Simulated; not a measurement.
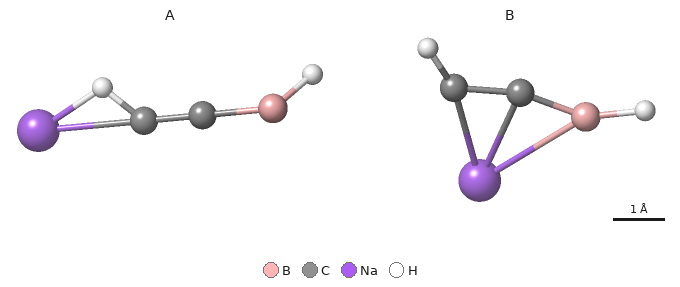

Two geometries of C$_{2}$H$_{2}$BNa, drawn at one scale. One is the start of a relaxation, the other its converged end. A ball-and-stick model, seen at a tilt.

Level of theory: RKS PBE-D4/def2-SVP. Settings: force threshold 0.03 eV/Å; at most 250 steps.

**Which geometry has the lower energy?**

Structure B is the relaxed one. The energy falls by 2.707 eV in 23 accepted moves (24 points after the start). Largest force component: 5.1 eV/Å at the start, 0.0086 eV/Å at the end. The line search rejected the trial step at point 20 of the run, counted from 0. The largest move after the best rigid fit is that of the Na atom, 2.29 Å. Largest moves by element: Na 2.29 Å, H 1.27 Å, B 0.98 Å, C 0.94 Å. Near-neighbour distances that change, for instance: B–Na 4.948 → 2.729 Å, H–Na 1.666 → 3.472 Å, C–Na 3.463 → 2.411 Å, C–Na 2.227 → 2.389 Å. New bonds form, among them: B–Na (4.95 → 2.73 Å), C–Na (3.46 → 2.41 Å). Bonds break, among them: H–Na (1.67 → 3.47 Å). Bond angles that change, for instance: Na–C–H 45.5° → 164.5°, C–C–Na 179.9° → 74.9°, C–B–H 120.9° → 146.9°. Cost: 27 s on 2 threads of Arm Neoverse V2, with other jobs on the host.
